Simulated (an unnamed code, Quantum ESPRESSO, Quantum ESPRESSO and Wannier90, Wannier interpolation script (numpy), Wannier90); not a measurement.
# Berry curvature and Hall response of free-standing square Pd monolayer, spacing 2.603 A

Aim: the intrinsic anomalous Hall and Nernst conductivities of free-standing square Pd monolayer, spacing 2.603 A, and how far they are converged.

Calculated with Quantum ESPRESSO and Wannier90; PBE, plane waves, spinors with spin–orbit coupling; Wannier interpolation.

In doubt: a PseudoDojo file used here is known to give poor structures and forces, which bears on pressures, cells, forces and phonons.

## (1) The starting structure

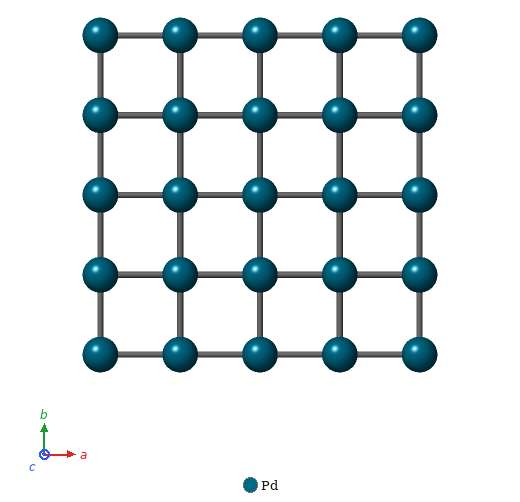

The cell as given, from above (palladium blue). 4×4×1 cells are drawn. Some periodic images of atoms are drawn too.

The cell holds 1 atom: 1 Pd. Its edges and angles: a = 2.603 Å, b = 2.603 Å, c = 14.000 Å, α = 90.0°, β = 90.0°, γ = 90.0°. model lattice. Vacuum lies along c.

 

## (2) Self-consistent run

Without spin–orbit coupling the anomalous Hall conductivity of a collinear magnet vanishes, so the run uses two-component states. It also sets the energy scale for the windows of the Wannier step. With the coupling on, the direction of the moments lowers the symmetry and decides which components may be finite.

Starting order: parallel moments, majority spin along (0.00, 0.00, 1.00).

scf.in reads:

```
&control
  calculation = 'scf', prefix = 'w', outdir = './tmp', pseudo_dir = './pseudo'
/
&system
  ibrav = 0, nat = 1, ntyp = 1
  ecutwfc = 70
  occupations = 'smearing', smearing = 'fd', degauss = 0.003675
  nbnd = 29
  noncolin = .true., lspinorb = .true.
  starting_magnetization(1) = 0.050, angle1(1) = 0.0000, angle2(1) = 0.0000
/
&electrons
  conv_thr = 1e-09, mixing_beta = 0.4, mixing_mode = 'plain', electron_maxstep = 100
/
CELL_PARAMETERS angstrom
 2.60300000 0.00000000 0.00000000
 0.00000000 2.60300000 0.00000000
 0.00000000 0.00000000 14.00000000
ATOMIC_SPECIES
 Pd 1.0 Pd.upf
ATOMIC_POSITIONS crystal
 Pd 0.00000000 0.00000000 0.50000000
K_POINTS automatic
 8 8 1 0 0 0
```

Command:

```console
$ OMP_NUM_THREADS=1 mpirun -n 2 pw.x -nk 2 -in scf.in > scf.out
```

The log of the run:

```text
[excerpt: banner, timings and solver notes left out]
Program PWSCF v.7.5 starts
     bravais-lattice index     =            0
     lattice parameter (alat)  =       4.9190  a.u.
     unit-cell volume          =     640.1371 (a.u.)^3
     number of atoms/cell      =            1
     number of atomic types    =            1
     number of electrons       =        18.00
     number of Kohn-Sham states=           29
     kinetic-energy cutoff     =      70.0000  Ry
     charge density cutoff     =     280.0000  Ry
     scf convergence threshold =      1.0E-09
     mixing beta               =       0.4000
     number of iterations used =            8  plain     mixing
     Exchange-correlation= PBE
                           (   1   4   3   4   0   0   0)
     Noncollinear calculation with spin-orbit
     celldm(1)=   4.918957  celldm(2)=   0.000000  celldm(3)=   0.000000
     celldm(4)=   0.000000  celldm(5)=   0.000000  celldm(6)=   0.000000
     crystal axes: (cart. coord. in units of alat)
               a(1) = (   1.000000   0.000000   0.000000 )
               a(2) = (   0.000000   1.000000   0.000000 )
               a(3) = (   0.000000   0.000000   5.378410 )
     reciprocal axes: (cart. coord. in units 2 pi/alat)
               b(1) = (  1.000000  0.000000  0.000000 )
               b(2) = (  0.000000  1.000000  0.000000 )
               b(3) = (  0.000000  0.000000  0.185929 )
     PseudoPot. # 1 for Pd read from file:
     ./pseudo/Pd.upf
     Pseudo is Norm-conserving + core correction, Zval = 18.0
     Generated using ONCVPSP code by D. R. Hamann
     atomic species   valence    mass     pseudopotential
     Pd               18.00     1.00000     Pd( 1.00)
     16 Sym. Ops., with inversion, found
   Cartesian axes
     site n.     atom                  positions (alat units)
         1        Pd     tau(   1) = (   0.0000000   0.0000000   2.6892048  )
     number of k points=    15  Fermi-Dirac smearing, width (Ry)=  0.0037
                       cart. coord. in units 2pi/alat
        k(    1) = (   0.0000000   0.0000000   0.0000000), wk =   0.0156250
        k(    2) = (   0.0000000   0.1250000   0.0000000), wk =   0.0625000
        k(    3) = (   0.0000000   0.2500000   0.0000000), wk =   0.0625000
        k(    4) = (   0.0000000   0.3750000   0.0000000), wk =   0.0625000
        k(    5) = (   0.0000000  -0.5000000   0.0000000), wk =   0.0312500
        k(    6) = (   0.1250000   0.1250000   0.0000000), wk =   0.0625000
        k(    7) = (   0.1250000   0.2500000   0.0000000), wk =   0.1250000
        k(    8) = (   0.1250000   0.3750000   0.0000000), wk =   0.1250000
[... cut ...]
          k = 0.2500-0.5000 0.0000 (  6308 PWs)   bands (ev):
   -85.2357 -84.9728 -54.1089 -53.9693 -49.9277 -49.6552 -49.3688 -49.2716
    -4.9347  -4.6999  -4.2912  -4.0410  -3.3590  -3.2599  -2.9403  -2.7322
    -2.0518  -1.8971   3.4556   3.5212   4.7989   4.9081   7.6961   7.7371
     9.2079   9.2278  10.2969  10.2988  10.5161
          k = 0.3750 0.3750 0.0000 (  6310 PWs)   bands (ev):
   -85.2278 -84.9648 -54.1275 -53.9865 -49.9616 -49.6797 -49.3891 -49.2806
    -5.4715  -5.2401  -3.9574  -3.6983  -3.6811  -3.4111  -2.2752  -2.1299
    -1.8206  -1.6210   2.6953   2.7695   7.7271   7.7583   8.1247   8.1938
     9.7069   9.7074  11.1510  11.1574  11.2331
          k = 0.3750-0.5000 0.0000 (  6312 PWs)   bands (ev):
   -85.2222 -84.9592 -54.1421 -54.0000 -49.9883 -49.7073 -49.3918 -49.2825
    -5.7397  -5.5095  -4.0922  -3.8295  -3.6993  -3.4300  -2.1810  -2.0320
    -1.2354  -1.0308   5.2223   5.2873   5.6352   5.7139   9.6288   9.6682
    10.4327  10.4456  11.8874  11.8926  11.9973
          k =-0.5000-0.5000 0.0000 (  6300 PWs)   bands (ev):
   -85.2166 -84.9535 -54.1564 -54.0131 -50.0142 -49.7328 -49.3964 -49.2852
    -6.0304  -5.8029  -4.0669  -3.8683  -3.8022  -3.5976  -2.0319  -1.8813
    -0.4587  -0.2331   6.0473   6.1030   6.5469   6.6014  10.9707  11.0668
    11.2902  11.3310  11.4385  11.4409  11.6466
     the Fermi energy is    -1.7911 ev
!    total energy              =    -270.85469973 Ry
     estimated scf accuracy    <          2.4E-10 Ry
     smearing contrib. (-TS)   =      -0.00139876 Ry
     internal energy E=F+TS    =    -270.85330098 Ry
     The total energy is F=E-TS. E is the sum of the following terms:
     one-electron contribution =    -682.68804610 Ry
     hartree contribution      =     339.99161080 Ry
     xc contribution           =     -42.23908169 Ry
     ewald contribution        =     114.08221602 Ry
     total magnetization       =     0.00     0.00     0.34 Bohr mag/cell
     absolute magnetization    =     0.35 Bohr mag/cell
     convergence has been achieved in  13 iterations
     XML data file, charge density, pseudopotentials, collected wavefunctions
     Called by init_run:
     Called by electrons:
     Called by c_bands:
     Called by *egterg:
     Called by h_psi:
                                        0.00s GPU  (     385 calls)
     General routines
     Parallel routines
=------------------------------------------------------------------------------=
   JOB DONE.
=------------------------------------------------------------------------------=
=------------------------------------------------------------------------------=
   JOB DONE.
=------------------------------------------------------------------------------=
```

The job ended after 52 s (2 MPI ranks of Arm Neoverse V2, shared host).

Read from the output:

```yaml
fermi_energy: -1.791 eV
magnetization: 0, 0, 0.34 μB
absolute_magnetization: 0.35 μB
```

Spin moment in the sphere by atom:

```csv
atom,x (μB),y (μB),z (μB),size
Pd1,0.000,0.000,0.327,0.327
```

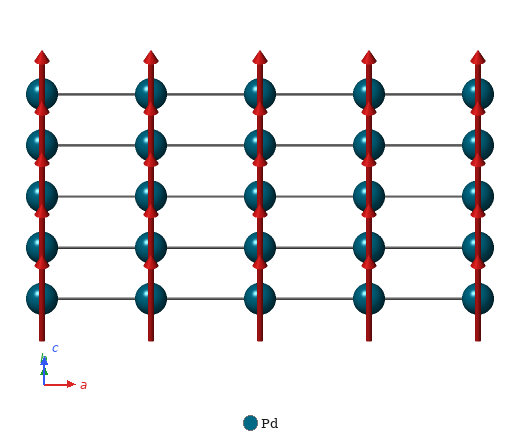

Spin moment in the sphere as arrows, the longest 0.327 μB. 4×4×1 cells are drawn. Some periodic images of atoms are drawn too.

The run ends ferromagnetic, in the typed pattern.

## (3) Reference path

A path that lies mostly off the mesh serves as the test of the interpolation.

bands.in reads:

```
&control
  calculation = 'bands', prefix = 'w', outdir = './tmp', pseudo_dir = './pseudo', verbosity = 'low'
/
&system
  ibrav = 0, nat = 1, ntyp = 1
  ecutwfc = 70
  occupations = 'smearing', smearing = 'fd', degauss = 0.003675
  nbnd = 29
  noncolin = .true., lspinorb = .true.
  starting_magnetization(1) = 0.050, angle1(1) = 0.0000, angle2(1) = 0.0000
/
&electrons
  conv_thr = 1e-09, mixing_beta = 0.4, mixing_mode = 'plain', electron_maxstep = 100, diago_full_acc = .true.
/
CELL_PARAMETERS angstrom
 2.60300000 0.00000000 0.00000000
 0.00000000 2.60300000 0.00000000
 0.00000000 0.00000000 14.00000000
ATOMIC_SPECIES
 Pd 1.0 Pd.upf
ATOMIC_POSITIONS crystal
 Pd 0.00000000 0.00000000 0.50000000
K_POINTS crystal_b
4
 0.00000000 0.00000000 0.00000000 10
 0.00000000 0.50000000 0.00000000 10
 0.50000000 0.50000000 0.00000000 10
 0.00000000 0.00000000 0.00000000 10
```

Command:

```console
$ OMP_NUM_THREADS=1 mpirun -n 2 pw.x -nk 2 -in bands.in > bands.out
```

The log of the run:

```text
[excerpt: banner, timings and solver notes left out]
[banner, memory and clock lines left out]
     bravais-lattice index     =            0
     lattice parameter (alat)  =       4.9190  a.u.
     unit-cell volume          =     640.1371 (a.u.)^3
     number of atoms/cell      =            1
     number of atomic types    =            1
     number of electrons       =        18.00
     number of Kohn-Sham states=           29
     kinetic-energy cutoff     =      70.0000  Ry
     charge density cutoff     =     280.0000  Ry
     Exchange-correlation= PBE
[...]
-2.0279  -1.9197  -1.6164  -1.3896   0.6592   0.6925   3.7108   3.7109
     4.7886   4.7889   5.3596   5.3659   8.2684
          k = 0.0000 0.0000 0.0000 (  6407 PWs)   bands (ev):
   -85.2936 -85.0310 -53.9565 -53.8297 -49.6371 -49.3521 -49.3357 -49.2442
    -6.1314  -6.0543  -5.9679  -5.7931  -3.2251  -3.1257  -2.1970  -2.0474
    -1.8980  -1.8454  -1.5228  -1.3046   0.4187   0.4389   3.6035   3.6036
     4.6628   4.6638   5.2558   5.2623   8.1409
     XML data file, pseudopotentials, collected wavefunctions
                                        0.00s GPU  (     994 calls)
                                        0.00s GPU  (     994 calls)
```

It took 65 s on 2 MPI ranks; 2.2 min of CPU time.

## (4) States on the Wannier mesh

This interface needs every point of a uniform mesh, without symmetry, and many empty states for the outer window.

nscf.in reads:

```
&control
  calculation = 'nscf', prefix = 'w', outdir = './tmp', pseudo_dir = './pseudo', verbosity = 'low'
/
&system
  ibrav = 0, nat = 1, ntyp = 1
  ecutwfc = 70
  occupations = 'smearing', smearing = 'fd', degauss = 0.003675
  nbnd = 89
  noncolin = .true., lspinorb = .true.
  starting_magnetization(1) = 0.050, angle1(1) = 0.0000, angle2(1) = 0.0000
  nosym = .true., noinv = .true.
/
&electrons
  conv_thr = 1e-09, mixing_beta = 0.4, mixing_mode = 'plain', electron_maxstep = 100, diago_full_acc = .true.
/
CELL_PARAMETERS angstrom
 2.60300000 0.00000000 0.00000000
 0.00000000 2.60300000 0.00000000
 0.00000000 0.00000000 14.00000000
ATOMIC_SPECIES
 Pd 1.0 Pd.upf
ATOMIC_POSITIONS crystal
 Pd 0.00000000 0.00000000 0.50000000
K_POINTS crystal
25
 0.0000000000 0.0000000000 0.0000000000 0.04000000
 0.0000000000 0.2000000000 0.0000000000 0.04000000
 0.0000000000 0.4000000000 0.0000000000 0.04000000
 ... (the rest of the uniform mesh)
```

Command:

```console
$ OMP_NUM_THREADS=1 mpirun -n 2 pw.x -nk 2 -in nscf.in > nscf.out
```

The log of the run:

```text
[excerpt: banner, timings and solver notes left out]
[banner, memory and clock lines left out]
     bravais-lattice index     =            0
     lattice parameter (alat)  =       4.9190  a.u.
     unit-cell volume          =     640.1371 (a.u.)^3
     number of atoms/cell      =            1
     number of atomic types    =            1
     number of electrons       =        18.00
     number of Kohn-Sham states=           89
     kinetic-energy cutoff     =      70.0000  Ry
     charge density cutoff     =     280.0000  Ry
[...]
21.9491  21.9592  22.3012  22.3062  23.3503  23.3618  23.3746  23.3833
    23.4619  23.4656  23.7754  23.7882  26.0998  26.1554  27.2757  27.3087
    27.6833  27.7182  28.0289  28.0455  28.3898  28.4336  28.9276  28.9343
    29.2252  29.2400  30.2657  30.2854  30.8471  30.8641  31.6904  31.6949
    31.9542
     the Fermi energy is    -1.7208 ev
     (compare with:    -1.7911 eV, computed in scf)
     XML data file, pseudopotentials, collected wavefunctions
                                        0.00s GPU  (     753 calls)
                                        0.00s GPU  (     753 calls)
```

The job ended after 3.7 min (2 MPI ranks).

## (5) Overlaps, projections and spin matrices

Overlaps between neighbouring points give spreads and the position operator; the spin matrices serve the spin current.

pw2wan.in reads:

```
&inputpp
  outdir = './tmp', prefix = 'w', seedname = 'w'
  write_mmn = .true., write_amn = .true., write_spn = .true., spn_formatted = .true.
/
```

Command:

```console
$ OMP_NUM_THREADS=1 mpirun -n 2 pw2wannier90.x -in pw2wan.in > pw2wannier90.out
```

The log of the run:

```text
[excerpt: banner, timings and solver notes left out]
[banner, memory and clock lines left out]
     Reading nscf_save data
     ./tmp/w.save/
     IMPORTANT: XC functional enforced from input :
     Exchange-correlation= PBE
                           (   1   4   3   4   0   0   0)
     Any further DFT definition will be discarded
     Please, verify this is what you really want
     Reading collected, re-writing distributed wavefunctions
      Spin CASE ( non-collinear )
  Wannier mode is: standalone
  -----------------
  *** Reading nnkp
  -----------------
[...]
0.000000    0.000000    2.689205  1  1  1    1.000000
[... cut ...]
  *** Compute  A projections
  Number of local k points =       25
  AMN calculated
  ---------------
  *** Compute  M
  ---------------
  Number of local k points =       25
  MMN calculated
  ------------------
  *** Compute  Spin
  ------------------
  Number of local k points =       25
  SPIN calculated
  *** Orbital terms are not computed
  *** SHC terms are not computed
  ----------------
  *** Write bands
  ----------------
  *** Plot info is not printed
  *** Parity info is not printed
  ------------
  *** Stop pp
  ------------
     Internal routines:
     Internal routines:
```

It took 30 s on 2 MPI ranks.

## (6) Wannier90

The subspace is chosen for smoothness across the zone with the frozen states kept; with no localisation steps the functions are the projections of the trial orbitals on that subspace.

w.win reads:

```
num_wann = 18
num_bands = 81
exclude_bands = 1-8
dis_win_max = 27.65
dis_froz_max = 1.21
dis_num_iter = 100
dis_conv_tol = 1e-7
dis_mix_ratio = 0.8
num_iter = 0
conv_tol = 1e-6
conv_window = 4
num_print_cycles = 50
guiding_centres = true
spinors = true
spn_formatted = true
write_u_matrices = true
begin projections
f=0.000000,0.000000,0.500000:s;p;d
end projections
begin unit_cell_cart
ang
 2.60300000 0.00000000 0.00000000
 0.00000000 2.60300000 0.00000000
 0.00000000 0.00000000 14.00000000
end unit_cell_cart
begin atoms_frac
Pd 0.00000000 0.00000000 0.50000000
end atoms_frac
mp_grid = 5 5 1
begin kpoints
 0.0000000000 0.0000000000 0.0000000000
 0.0000000000 0.2000000000 0.0000000000
 0.0000000000 0.4000000000 0.0000000000
 ... (the rest of the uniform mesh)
end kpoints
```

Command:

```console
$ OMP_NUM_THREADS=1 mpirun -n 2 wannier90.x w > wannier90.out
```

The log of the run:

```text
[excerpt: banners, tables of k-points and intermediate centres left out]
                                    SYSTEM
                                    ------
                              Lattice Vectors (Ang)
                    a_1     2.603000   0.000000   0.000000
                    a_2     0.000000   2.603000   0.000000
                    a_3     0.000000   0.000000  14.000000
                   Unit Cell Volume:      94.85853  (Ang^3)
                        Reciprocal-Space Vectors (Ang^-1)
                    b_1     2.413825   0.000000   0.000000
                    b_2     0.000000   2.413825   0.000000
                    b_3     0.000000   0.000000   0.448799
 *----------------------------------------------------------------------------*
 |   Site       Fractional Coordinate          Cartesian Coordinate (Ang)     |
 +----------------------------------------------------------------------------+
 | pd   1   0.00000   0.00000   0.50000   |    0.00000   0.00000   7.00000    |
 *----------------------------------------------------------------------------*
                                ------------
                                K-POINT GRID
                                ------------
[... cut ...]
 Final State
  WF centre and spread    1  (  0.000000,  0.000000,  7.000000 )     2.10444472
  WF centre and spread    2  (  0.000000,  0.000000,  7.000000 )     2.11485903
  WF centre and spread    3  (  0.000000, -0.000000,  7.000000 )     2.42967590
  WF centre and spread    4  ( -0.000000, -0.000000,  7.000000 )     2.43944357
  WF centre and spread    5  (  0.000000,  0.000000,  7.000000 )     2.52331830
  WF centre and spread    6  (  0.000000,  0.000000,  7.000000 )     2.53717976
  WF centre and spread    7  (  0.000000,  0.000000,  7.000000 )     2.52331830
  WF centre and spread    8  ( -0.000000,  0.000000,  7.000000 )     2.53717976
  WF centre and spread    9  (  0.000000,  0.000000,  7.000000 )     0.75964922
  WF centre and spread   10  (  0.000000,  0.000000,  7.000000 )     0.76468210
  WF centre and spread   11  ( -0.000000,  0.000000,  7.000000 )     0.75618921
  WF centre and spread   12  ( -0.000000,  0.000000,  7.000000 )     0.76570515
  WF centre and spread   13  (  0.000000, -0.000000,  7.000000 )     0.75618921
  WF centre and spread   14  (  0.000000,  0.000000,  7.000000 )     0.76570515
  WF centre and spread   15  ( -0.000000,  0.000000,  7.000000 )     0.66784196
  WF centre and spread   16  (  0.000000,  0.000000,  7.000000 )     0.66952025
  WF centre and spread   17  (  0.000000, -0.000000,  7.000000 )     0.72447216
  WF centre and spread   18  (  0.000000, -0.000000,  7.000000 )     0.73049012
  Sum of centres and spreads (  0.000000, -0.000000,126.000000 )    26.56986389
         Spreads (Ang^2)       Omega I      =    16.601670613
        ================       Omega D      =     0.001018561
                               Omega OD     =     9.967174719
    Final Spread (Ang^2)       Omega Total  =    26.569863892
 Writing checkpoint file w.chk... done
 *---------------------------------------------------------------------------*
 |                               PLOTTING                                    |
 *---------------------------------------------------------------------------*
 *===========================================================================*
 *===========================================================================*
 All done: wannier90 exiting
```

Wannier90's subspace iteration was stopped at its cap, which is common practice; the check of the interpolation is the first test of the model.

This step gave:

* gauge-invariant spread: 16.60 Å²
* diagonal spread: 0.001019 Å²
* off-diagonal spread: 9.967 Å²
* total spread: 26.57 Å²

(Part 1 of 3 ends here.)

[Logs and program files are shortened in this print: banners, set-up blocks, solver, clock and traceback lines can be left out without a mark of their own.]

[Logs are printed without paths, hosts, clocks, repeated set-up lines and the standing remarks that a program may print on its own settings, such as how far it seeks lower states.]

[Hosts, paths, dates, database ids (printed as entryN), source tags and the programs' standing remarks are cut or masked in the printed files.]

[Where a cell is said to come from a database of computed structures, the database is the Materials Project.]

[Lattice constants of own cells that a recipe calls measured were typed without a cited source.]
